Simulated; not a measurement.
# ScGa2N3: one candidate of a structure search

The task: take a trial cell of ScGa2N3 to zero force and stress.

Computed with an electronic-structure code (DFT PBE, scalar-relativistic, plane waves, PAW, unless a step's input says otherwise).

## 1. The starting structure

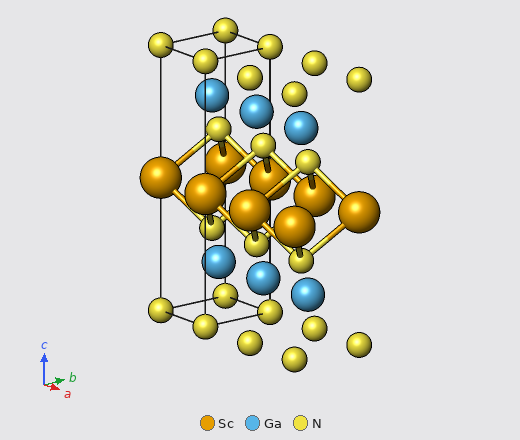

The starting structure, seen slightly off an axis (scandium amber, gallium blue, nitrogen yellow). 3×1×1 cells are drawn. Atoms on the faces are drawn again on the opposite ones.

Structure file:

```xyz
6
Lattice="3.4407 0.0000 0.0000 -1.7203 2.9797 0.0000 0.0000 0.0000 8.4280" Properties=species:S:1:pos:R:3 pbc="T T T"
Sc    0.0000    0.0000    4.2140
Ga    1.7203    0.9932    7.0233
Ga    0.0000    1.9865    1.4047
N     0.0000    1.9865    5.6186
N     1.7203    0.9932    2.8093
N     0.0000    0.0000    0.0000
```

The start is an ordering of an alloy on its end members' structure types: elements ordered on the sites of the ScN type, Ga/Sc on Sc (P-3m1, No. 164).

## 2. A first look at the guess

The input, input.yaml:

```yaml
crystal:
  lattice:
    - [3.44069853, 0.0, 0.0]
    - [-1.72034927, 2.97973234, 0.0]
    - [0.0, 0.0, 8.42795577]
  atoms:
    - { symbol: Sc, position: [0.0, 0.0, 0.5] }
    - { symbol: Ga, position: [0.66666667, 0.33333333, 0.83333333] }
    - { symbol: Ga, position: [0.33333333, 0.66666667, 0.16666667] }
    - { symbol: "N", position: [0.33333333, 0.66666667, 0.66666667] }
    - { symbol: "N", position: [0.66666667, 0.33333333, 0.33333333] }
    - { symbol: "N", position: [0.0, 0.0, 0.0] }
basis:
  ecutwfc: 420
kpoints:
  mp_grid: { grid: [6, 6, 2] }
hamiltonian:
  xc: pbe
scf:
  occupations: { method: gaussian, width: 0.1 }
  lower_state_search: "off"
output:
  forces: true
  stress: true
  eigenvalues: true
```

Run with:

```console
$ dft run input.yaml --threads 1 --pin off --max-ram 2560MiB --backend cpu --events-out ev --progress --plain --runs-dir out
```

Output, cut to the lines that bear on the results:

```text
[...]
SCF converged after 7 iterations
Free energy (F): -10854.131174 eV
[...]
E sigma→0 (E₀):  -10854.127935 eV
Entropy (-TS):   -0.006479 eV (-1.080 meV/atom)
Fermi energy:    7.780565 eV
[...]
--- Forces (eV/Å), atoms counted from 1 ---
  atom   1  Sc     0.00000000    -0.00000000     0.00000000
  atom   2  Ga     0.00000000     0.00000000    -0.10076895
  atom   3  Ga    -0.00000000    -0.00000000     0.10076895
  atom   4  N      0.00000000    -0.00000000    -0.10019491
  atom   5  N      0.00000000     0.00000000     0.10019491
  atom   6  N     -0.00000000     0.00000000     0.00000000
[...]
--- Stress (GPa, compression-positive) ---
      -29.589725      -0.000000       0.000000
       -0.000000     -29.589725       0.000000
        0.000000       0.000000     -32.841831
  P = ⅓ Tr σ = -30.6738 GPa (-306.738 kbar)
--- Band table (eV; the first three rows and the last of 14) ---
[...]
```

It took 2.1 s on 1 thread of Arm Neoverse V2, shared host; peak memory 0.34 GiB.

Read-out: pressure -30.7 GPa, largest force 0.10 eV/Å, gap on this mesh none (metal). A cheap, loose relaxation comes first.

## 3. Spin check on a coarse mesh

input.yaml: that of step 2 with these lines changed.

```diff
@@ -9,5 +9,5 @@
     - { symbol: Ga, position: [0.33333333, 0.66666667, 0.16666667] }
-    - { symbol: "N", position: [0.33333333, 0.66666667, 0.66666667] }
-    - { symbol: "N", position: [0.66666667, 0.33333333, 0.33333333] }
-    - { symbol: "N", position: [0.0, 0.0, 0.0] }
+    - { symbol: "N", position: [0.33333333, 0.66666667, 0.66666667], spin: 1.0 }
+    - { symbol: "N", position: [0.66666667, 0.33333333, 0.33333333], spin: 1.0 }
+    - { symbol: "N", position: [0.0, 0.0, 0.0], spin: 1.0 }
 basis:
@@ -25 +25,4 @@
   eigenvalues: true
+  populations: true
+magnetization:
+  spin_polarized: true
```

Run with:

```console
$ dft run input.yaml --threads 1 --pin off --max-ram 2560MiB --backend cpu --events-out ev --progress --plain --runs-dir out
```

Output, cut to the lines that bear on the results:

```text
[...]
SCF converged after 19 iterations
Magnetization: -0.0000 μB (26.0000 up, 26.0000 down)
Absolute magnetization: 0.0000 μB (∫|ρ↑−ρ↓|, with the PAW one-centre terms)
Spin contamination: 0.0000 ħ² per cell (⟨S²⟩ above its minimum at these occupations)
[...]
        0.000000       0.000000     -32.841592
  P = ⅓ Tr σ = -30.6736 GPa (-306.736 kbar)
--- Band table (eV; the first three rows and the last of 28) ---
[...]
--- Löwdin populations: 6 sites ---
  site symbol       q [e]    m [muB]
     0     Sc      9.8589     0.0000
     1     Ga     12.3911     0.0000
     2     Ga     12.3911     0.0000
     3      N      5.7896    -0.0000
     4      N      5.7896    -0.0000
     5      N      5.6339    -0.0000
  spilling = 0.002807 (of n_electrons = 52.000000)
```

Run time: 9 s. Hardware: 1 thread of Arm Neoverse V2, shared host; peak memory 0.39 GiB.

Per atom:

| atom | Löwdin electrons |
| --- | --- |
| Sc1 | 9.86 |
| Ga2 | 12.39 |
| Ga3 | 12.39 |
| N4 | 5.79 |
| N5 | 5.79 |
| N6 | 5.63 |

The same cell is solved with trial moments on N. The largest site moment that stays is 0.00 μB and the cell's total 0.00 μB. The workflow keeps spin only above 0.25 μB on a site, so the next run goes without spin.

(Continued in part 2 of 4.)
